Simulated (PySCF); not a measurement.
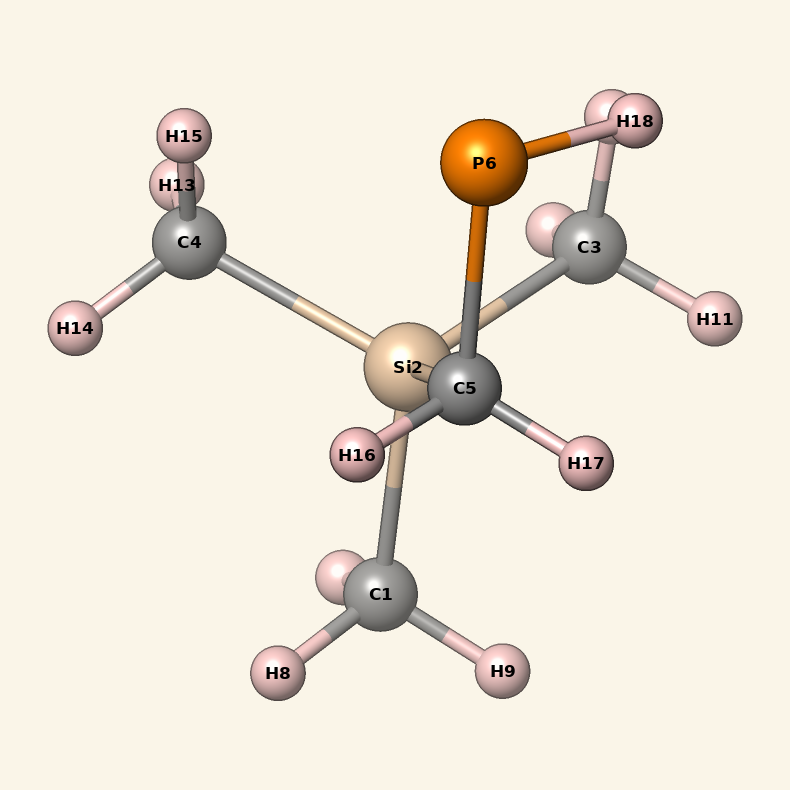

Si2 lies behind C5. The molecule seen a little off the C5–Si2 bond, C5 in front. Distant atoms are faded towards the background colour. The species has charge −1 and is a spin singlet. Geometry: an end point of a reaction path computed with GFN2-xTB.

What is the torsion angle P6–C5–Si2–C1? The sign is positive where the front bond must turn clockwise to cover the back bond.

−179°, antiperiplanar (anti). The bonds about C5–Si2 are staggered.

The PBE0/pcSseg-1 NMR shielding run behind this (18 atoms in its input) took 19 s on one thread of Arm Neoverse V2, with a peak memory of 0.8 GiB. The host was shared, so the time is rough.
